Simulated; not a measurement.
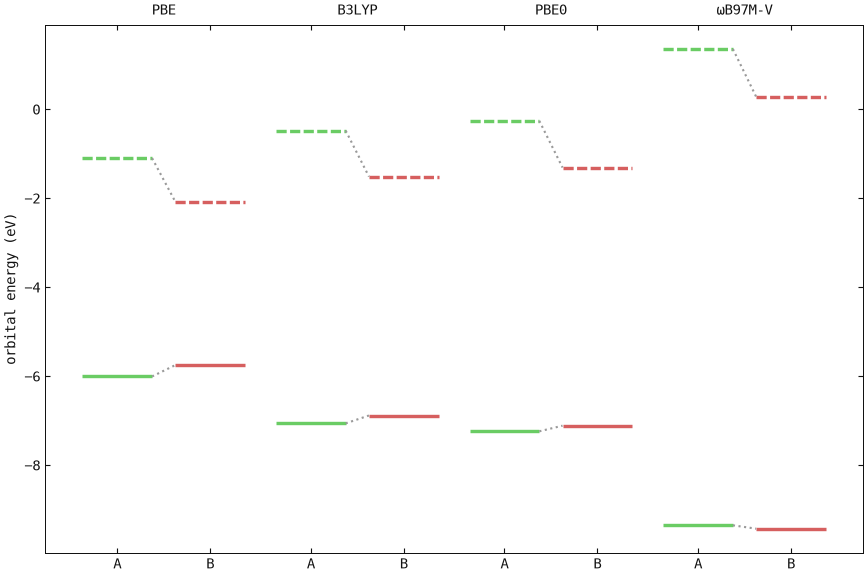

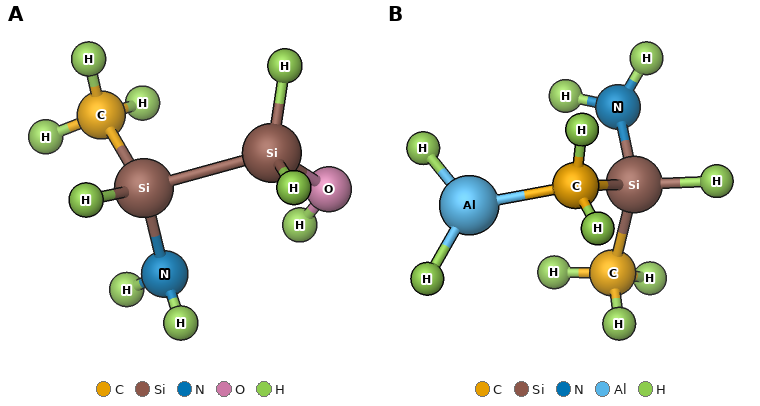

One change: A, CH₉NOSi₂ (SMILES C[Si@@H](N)[SiH2]O), becomes B, C₂H₁₀AlNSi (SMILES C[Si@@H](N)[CH2][AlH2]). SiH₃O (bound through Si) on Si is replaced by CH₄Al (bound through C). HOMO (solid) and LUMO (dashed) computed in def2-TZVPP at PBE0-D4/def2-TZVP geometries, both minima by their frequencies, gas phase. Empty levels above zero depend strongly on the basis.

> What does the change do to HOMO and LUMO?

PBE: the HOMO rises by 0.26 eV, the LUMO falls by 0.98 eV, and the separation goes from 4.91 to 3.67 eV. B3LYP: the HOMO rises by 0.18 eV, the LUMO falls by 1.03 eV, and the separation goes from 6.58 to 5.37 eV. PBE0: the HOMO rises by 0.13 eV, the LUMO falls by 1.05 eV, and the separation goes from 6.98 to 5.80 eV. ωB97M-V: the HOMO falls by 0.08 eV, the LUMO falls by 1.07 eV, and the separation goes from 10.71 to 9.71 eV.

> Do the functionals agree on the effect?

Not on every direction; the HOMO shift lies between −0.08 and 0.26 eV and the LUMO shift between −1.07 and −0.98 eV, while the separations themselves differ by up to 6.0 eV between functionals.

Known limits of this run: one conformer of each flexible molecule.
